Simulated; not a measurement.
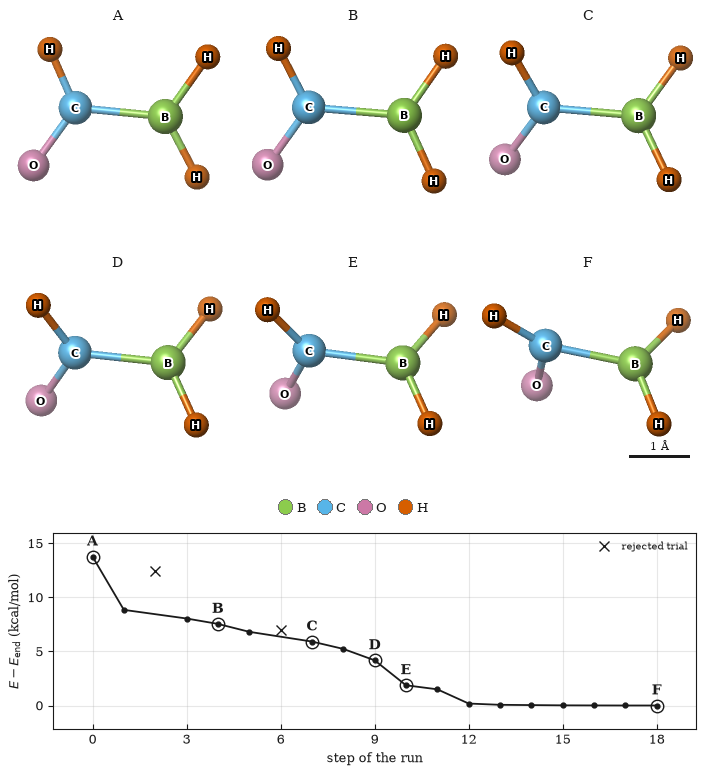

Frames of a relaxation of CH3BO, marked on the history of the run. Style: ball-and-stick. Shown face on.

The run was meant to prepare an end point of a later path (torsion) calculation, from a guessed geometry; whether the relaxed structure still is that end point isn't judged here.

All numbers below come from RKS PBE/6-31G* in the program. (no spin polarisation; force threshold 0.015 eV/Å; at most 40 steps)

### Describe the path.

The O atom moves most after the best rigid fit: 0.98 Å. By element the largest moves are O 0.98 Å, H 0.83 Å, C 0.24 Å, B 0.04 Å. Some distances before and after: B–O 2.371 → 1.962 Å, B–H 1.147 → 1.203 Å, C–H 1.070 → 1.113 Å, C–O 1.211 → 1.250 Å. Bond angles that change, for instance: B–C–O 120.5° → 89.1°, B–C–H 118.6° → 148.8°, H–B–H 117.2° → 122.4°. Among other motions, groups turn about B–C by about 90°. After 16 accepted moves (18 points after the start) the energy has fallen by 13.8 kcal/mol. The largest force component goes from 2.1 to 0.012 eV/Å. The line search rejected the trial steps at points 2, 6 of the run, counted from 0. From step 0 to 4: an H atom moves most (0.17 Å), energy −6.23 kcal/mol. From step 4 to 7: O and H atoms move most (0.24 Å), energy −1.63 kcal/mol. From step 7 to 9: an H atom moves most (0.22 Å), energy −1.74 kcal/mol. From step 9 to 10: the O atom moves most (0.20 Å), energy −2.31 kcal/mol. From step 10 to 18: the O atom moves most (0.28 Å), energy −1.87 kcal/mol.

| step | E − E(0), kcal/mol | largest force component, eV/Å | note |
| --- | --- | --- | --- |
| 0 | 0.00 | 2.1306 |  |
| 1 | -4.93 | 1.0259 |  |
| 2 | -1.32 | 1.7542 | rejected |
| 3 | -5.73 | 0.2886 |  |
| 4 | -6.23 | 0.1837 |  |
| 5 | -6.96 | 0.7269 |  |
| 6 | -6.81 | 2.4619 | rejected |
| 7 | -7.86 | 0.6434 |  |
| 8 | -8.54 | 0.6135 |  |
| 9 | -9.60 | 0.9535 |  |
| 10 | -11.90 | 0.9781 |  |
| 11 | -12.28 | 1.5995 |  |
| 12 | -13.59 | 0.3501 |  |
| 13 | -13.71 | 0.2040 |  |
| 14 | -13.74 | 0.0803 |  |
| 15 | -13.76 | 0.1052 |  |
| 16 | -13.77 | 0.0693 |  |
| 17 | -13.77 | 0.0343 |  |
| 18 | -13.77 | 0.0120 |  |

Cost: the PBE/6-31G* relaxation behind this (6 atoms in its input) took 18 s (wall time) on one thread of Arm Neoverse V2. Command: `dft run input.yaml --threads 1 --pin off --max-ram 2048MiB --backend cpu --events-out ev --progress --plain --runs-dir out`. The host was shared, and the program was a development build.
